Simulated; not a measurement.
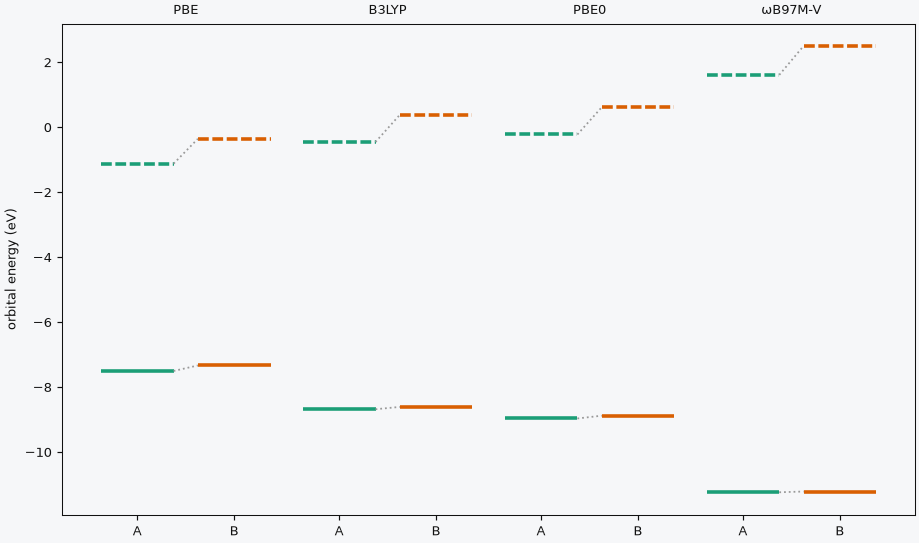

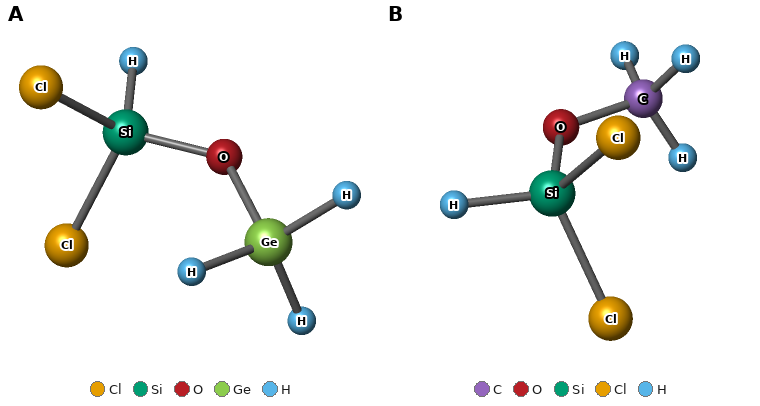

One change: A, GeSiH₄OCl₂ (SMILES Cl[SiH](Cl)[O][GeH3]), becomes B, CH₄Cl₂OSi (SMILES CO[SiH](Cl)Cl). GeH₃ on O is replaced by CH₃. HOMO (solid) and LUMO (dashed) computed in def2-TZVPP at PBE0-D4/def2-TZVP geometries, both minima by their frequencies, gas phase. Empty levels above zero depend strongly on the basis.

What does the change do to HOMO and LUMO?

Answer. PBE: the HOMO rises by 0.17 eV, the LUMO rises by 0.76 eV, and the separation goes from 6.38 to 6.98 eV. B3LYP: the HOMO rises by 0.07 eV, the LUMO rises by 0.83 eV, and the separation goes from 8.23 to 8.99 eV. PBE0: the HOMO rises by 0.09 eV, the LUMO rises by 0.83 eV, and the separation goes from 8.74 to 9.49 eV. ωB97M-V: the HOMO rises by 0.02 eV, the LUMO rises by 0.89 eV, and the separation goes from 12.85 to 13.71 eV.

Do the functionals agree on the effect?

Answer. They agree on the direction for both levels; the HOMO shift lies between 0.02 and 0.17 eV and the LUMO shift between 0.76 and 0.89 eV, while the separations themselves differ by up to 6.7 eV between functionals.

Known limits of this run: one conformer of each flexible molecule.
